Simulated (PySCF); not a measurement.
# C₂H₃Ga: one change and its effect

System: C₂H₃Ga, SMILES C#[C][GaH2].
Method of the first run: TDDFT PBE0/def2-TZVPD, vertical, gas phase, core orbitals frozen in the response (PySCF 2.14.0).

The geometry comes from this level: PBE0-D3(BJ)/def2-SVP. Text and figures count atoms from 1; the logs count them from 0 in places.

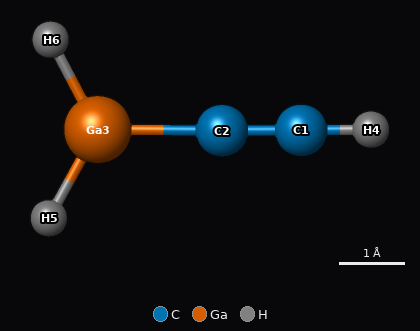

The input geometry (ball-and-stick view, seen on its broad side; atoms are numbered from 1 in the order of the input). Sticks mark near contacts.

## Input file, the first run
```
{"job": {"kind": "uv", "xc": "PBE0", "basis": "def2-TZVPD"}, "charge": 0, "multiplicity": 1}
C     -1.579008     0.176957     1.039129
C     -0.524766     0.070971     0.432696
Ga     1.122216    -0.127927    -0.527501
H     -2.506164     0.263644     1.578956
H      1.547274     1.007382    -1.513432
H      1.964890    -1.420679    -0.281583
```

The first line tells a small driver script what to run in PySCF; the rest is the geometry in Å.

Launched with:
```bash
OMP_NUM_THREADS=1 python <driver script> task.json out
```

Hardware: 1 CPU thread, shared host.

## Output (the first run)
```
coarse grid: 25192 points
cycle   1  E = -2002.3816877177  dE = -3.298e-01  |g| = 7.984e-01  |ddm| = 4.143e+00
cycle   2  E = -2002.3280451060  dE =  5.364e-02  |g| = 1.066e+00  |ddm| = 4.119e+00
cycle   3  E = -2002.4564979087  dE = -1.285e-01  |g| = 3.291e-02  |ddm| = 2.568e+00
cycle   4  E = -2002.4562397883  dE =  2.581e-04  |g| = 4.548e-02  |ddm| = 9.869e-02
cycle   5  E = -2002.4567552988  dE = -5.155e-04  |g| = 7.202e-03  |ddm| = 4.299e-02
cycle   6  E = -2002.4567685563  dE = -1.326e-05  |g| = 8.762e-04  |ddm| = 1.311e-02
cycle   7  E = -2002.4567687815  dE = -2.252e-07  |g| = 3.147e-04  |ddm| = 2.278e-03
final grid: 51824 points
cycle   8  E = -2002.4567660219  dE =  4.813e-09  |g| = 3.720e-04  |ddm| = 2.111e-02
cycle   9  E = -2002.4567659755  dE =  4.634e-08  |g| = 5.610e-04  |ddm| = 1.583e-03
cycle  10  E = -2002.4567660523  dE = -7.678e-08  |g| = 1.589e-04  |ddm| = 6.522e-04
cycle  11  E = -2002.4567660586  dE = -6.327e-09  |g| = 2.799e-06  |ddm| = 1.757e-04
cycle  12  E = -2002.4567660586  dE =  7.276e-12  |g| = 8.729e-07  |ddm| = 1.905e-05
converged SCF energy = -2002.4567660586

Static polarisability (au): isotropic 52.659, principal 37.645 46.802 73.531

Singlet excitations
state   eV       nm        f      main configurations
  1   4.4079    281.3   0.00000   H->L 0.98
  2   5.2765    235.0   0.06266   H-1->L 0.89, H->L+2 0.09
  3   5.6150    220.8   0.00000   H-2->L 0.98
  4   6.3704    194.6   0.01710   H-3->L 0.99
  5   6.6258    187.1   0.00000   H-1->L+2 0.90
  6   7.2183    171.8   0.20064   H->L+2 0.49, H-1->L+5 0.32
  7   7.2932    170.0   0.00218   H->L+1 0.82, H->L+2 0.09
  8   7.3832    167.9   0.00001   H->L+5 0.89
  9   7.6470    162.1   0.07445   H->L+3 0.90
 10   7.6916    161.2   0.05893   H-1->L+1 0.82

Triplet excitations (Tamm-Dancoff, eV): 4.1317 4.1794 5.1261 5.2453
```

The input of the second run differs as follows (lines with − go, lines with + come):
```diff
-"basis": "def2-TZVPD"
+"basis": "aug-cc-pVTZ"
```

How does the second run compare with the first run?

The total energy of the second run is 22.1 kcal/mol lower, which measures the change of settings and not a stability. The strongest computed line goes from 7.22 to 7.12 eV (the strongest in each run, whichever transition that is). The SCF takes 11 iterations against 12. The basis functions go from 155 to 220.

## Output (the second run)
```
coarse grid: 25192 points
cycle   1  E = -2002.4314802378  dE = -3.337e-01  |g| = 5.973e-01  |ddm| = 9.402e+00
cycle   2  E = -2002.4042806067  dE =  2.720e-02  |g| = 6.941e-01  |ddm| = 7.463e+00
cycle   3  E = -2002.4912125276  dE = -8.693e-02  |g| = 5.649e-02  |ddm| = 4.767e+00
cycle   4  E = -2002.4912903982  dE = -7.787e-05  |g| = 5.555e-02  |ddm| = 2.396e-01
cycle   5  E = -2002.4920359318  dE = -7.455e-04  |g| = 9.554e-03  |ddm| = 1.219e-01
cycle   6  E = -2002.4920622115  dE = -2.628e-05  |g| = 1.945e-03  |ddm| = 3.181e-02
cycle   7  E = -2002.4920629544  dE = -7.429e-07  |g| = 1.155e-04  |ddm| = 8.532e-03
final grid: 51824 points
cycle   8  E = -2002.4920481108  dE = -8.783e-09  |g| = 1.574e-04  |ddm| = 1.644e-02
cycle   9  E = -2002.4920480876  dE =  2.323e-08  |g| = 3.399e-04  |ddm| = 9.843e-04
cycle  10  E = -2002.4920481170  dE = -2.944e-08  |g| = 2.945e-05  |ddm| = 4.957e-04
cycle  11  E = -2002.4920481172  dE = -2.292e-10  |g| = 4.352e-06  |ddm| = 1.375e-04
converged SCF energy = -2002.4920481172

Static polarisability (au): isotropic 52.870, principal 37.912 46.914 73.786

Singlet excitations
state   eV       nm        f      main configurations
  1   4.4024    281.6   0.00000   H->L 0.98
  2   5.2642    235.5   0.06292   H-1->L 0.89
  3   5.6058    221.2   0.00000   H-2->L 0.97
  4   6.3645    194.8   0.01748   H-3->L 0.99
  5   6.6017    187.8   0.00000   H-1->L+2 0.89
  6   7.0500    175.9   0.00190   H->L+1 0.90
  7   7.1186    174.2   0.18253   H->L+2 0.56, H-1->L+4 0.22, H-1->L+9 0.10
  8   7.1858    172.5   0.00004   H->L+4 0.74, H->L+9 0.16
  9   7.4269    166.9   0.05804   H-1->L+1 0.85, H-1->L+3 0.12
 10   7.4476    166.5   0.07046   H->L+3 0.82

Triplet excitations (Tamm-Dancoff, eV): 4.1260 4.1772 5.1149 5.2389
```

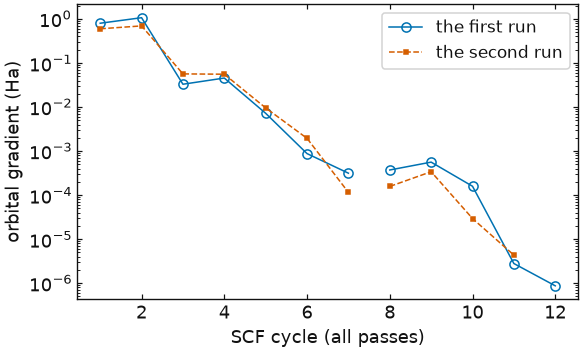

Convergence of the two runs: orbital gradient against the SCF cycle. A break in a curve parts two SCF passes (coarse and final grid). The first run takes 12 cycles in all, and the second run takes 11.

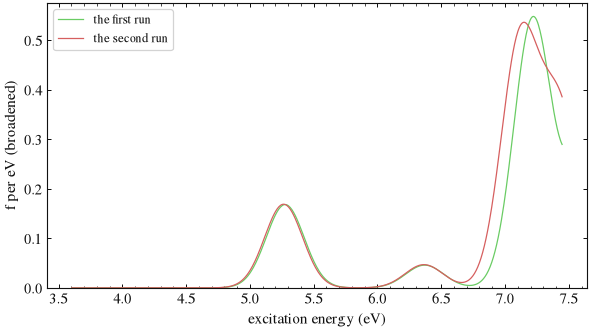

Absorption of the two runs from their computed states, each broadened by a Gaussian of 0.35 eV full width; the range ends where the shorter list of states ends.

## The two runs side by side

| quantity | the first run | the second run |
| --- | --- | --- |
| outcome | converged | converged |
| total energy (hartree) | −2002.456766 | −2002.492048 |
| HOMO (eV) | −7.91 | −7.92 |
| LUMO (eV) | −2.00 | −2.02 |
| dipole moment (D) | 0.19 | 0.19 |
| lowest excitation (eV) | 4.41 | 4.40 |
| SCF iterations | 12 | 11 |
| strongest computed line (eV) | 7.22 | 7.12 |
| basis functions | 155 | 220 |
| wall time (shared host) | 9.2 s | 16 s |

For both runs: Spin–orbit coupling is left out, which matters for the heavy atoms.

Hardware used for the timed runs behind this: one thread of Arm Neoverse V2. The machines were shared with other jobs.
